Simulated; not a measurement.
## Electronic structure of CH3ClSi3 in real space

```xyz
8

C     1.3179    0.2832   -0.4033
Cl   -1.9437    0.4994   -1.3212
Si   -0.1029   -1.5525    1.5072
Si    1.8542   -1.3841    0.0683
Si   -0.3909    0.1336    0.0055
H    -1.0471   -2.7091    1.5305
H     0.1245   -1.0449    2.8930
H     1.8599    0.9961   -1.0319
```

Geometry: PBE0-D3(BJ)/def2-SVP.

These are results of isolated molecule in a Gaussian basis; Kohn-Sham density functional theory, functional PBE0, not measurements.

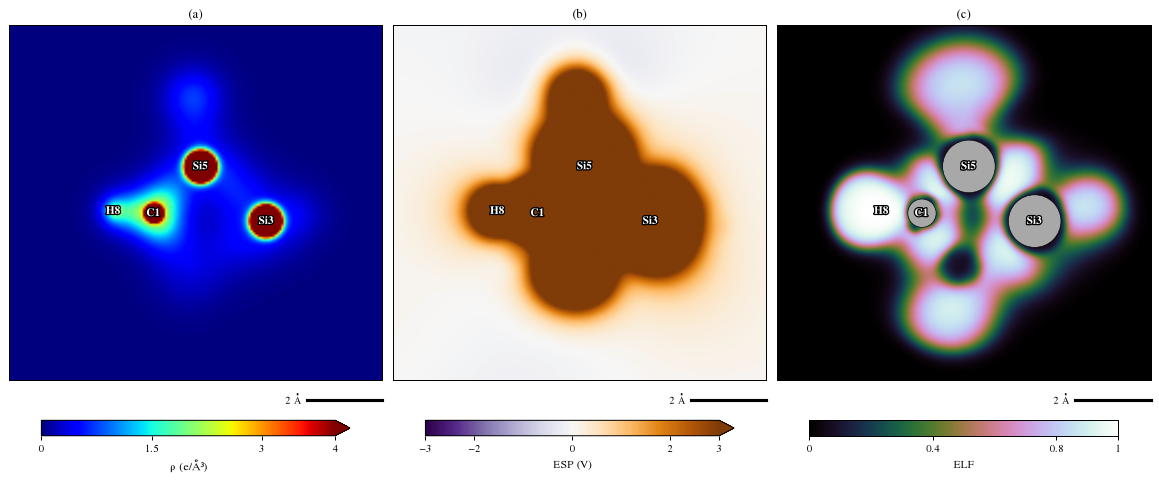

Figure 1. (a) total electron density; (b) molecular electrostatic potential; (c) ELF on the plane of atoms C1, Si5 and Si3. Grey discs cover the atomic cores in the ELF map.

**Read the bonding off the picture.**

The section cuts through C, Si and H sites.
C–Si (1.76 Å): the density is about 1 e/Å³ at the midpoint; the ELF peaks at about 0.90 between the atoms; a covalent bond.
Si–Si (2.28 Å): ρ is about 0.62 e/Å³ halfway; the ELF peaks at about 0.95 between the atoms (a shared electron pair).
C–H (1.09 Å): ρ at the midpoint is about 2 e/Å³; the ELF climbs to about 1 towards the hydrogen, as it does in any bond to H (an ordinary covalent bond to hydrogen).
The ELF also peaks beside Si4 and Cl2, away from the bonds: lone-pair regions.
The potential has no marked negative region in this plane.

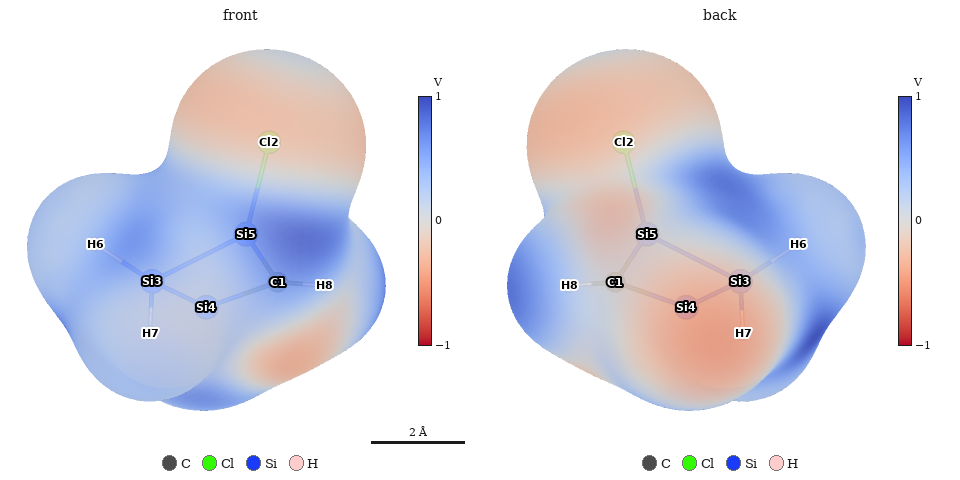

Figure 2. The molecular electrostatic potential painted on the density surface at 0.001 e/bohr³, seen from the front and from behind; red is negative and blue positive.

**Describe the electrostatic potential map.**

The most negative region (about −0.5 V) lies over Si4, the most positive (about +0.9 V) over Si3 and Si5.

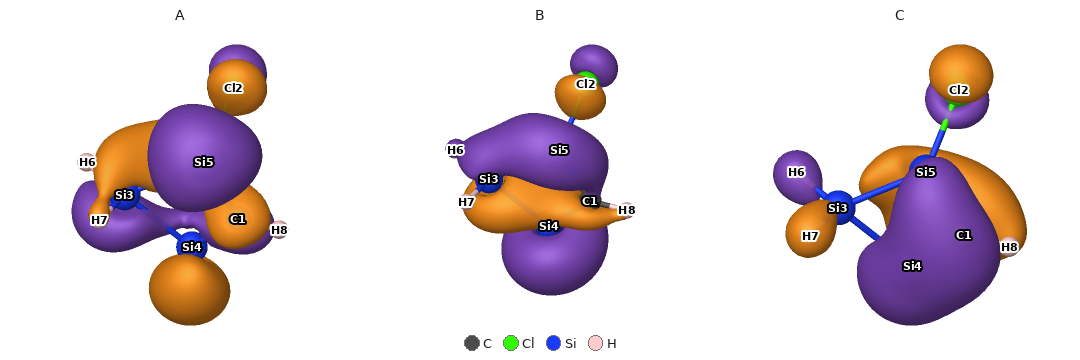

Figure 3. Three frontier orbitals at ±0.08 Å⁻³ᐟ² (orange and purple are the two phases), in no order.

**Order the three orbitals by energy and name them.**

C is the HOMO−1 (−7.58 eV). It lies mainly on C1 (about 40 %), Si4 (about 25 %), Si5 (about 20 %) and Cl2 (about 5 %). B is the HOMO (−6.38 eV). It lies mainly on Si4 (about 50 %), Si5 (about 20 %), Si3 (about 15 %) and Cl2 (about 5 %). A is the LUMO (−2.25 eV). It lies mainly on Si5 (about 45 %), Si4 (about 20 %), Si3 (about 15 %), C1 (about 10 %) and Cl2 (about 10 %).

**What is the HOMO–LUMO gap?**

4.13 eV between the orbital energies.

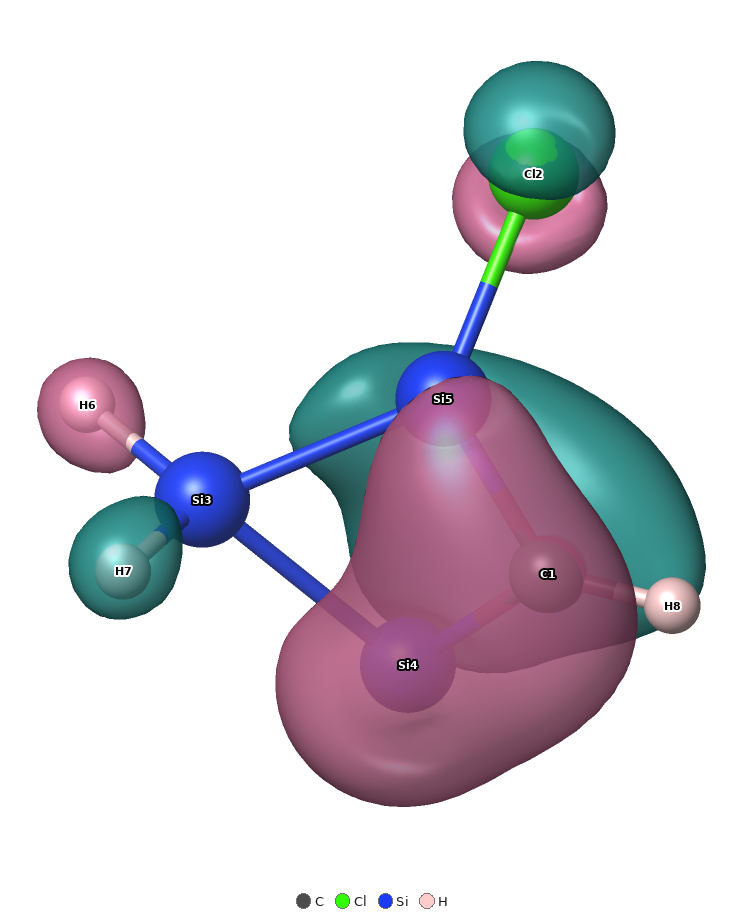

Figure 4. The HOMO−1 at ±0.1 Å⁻³ᐟ² (teal and pink are the two phases), seen across its widest extent.

**Describe this orbital and give its energy.**

It lies mainly on C1 (about 40 %), Si4 (about 25 %), Si5 (about 20 %) and Cl2 (about 5 %). Its energy is −7.58 eV.

Time and hardware: the run behind this (8 atoms in its input) took 15 s on 2 threads of Arm Neoverse V1. Command: `dft run input.yaml --threads 2 --pin off --max-ram 4350MiB --events-out events.jsonl --progress --plain --runs-dir runs`. The host was shared, and the program was a development build.
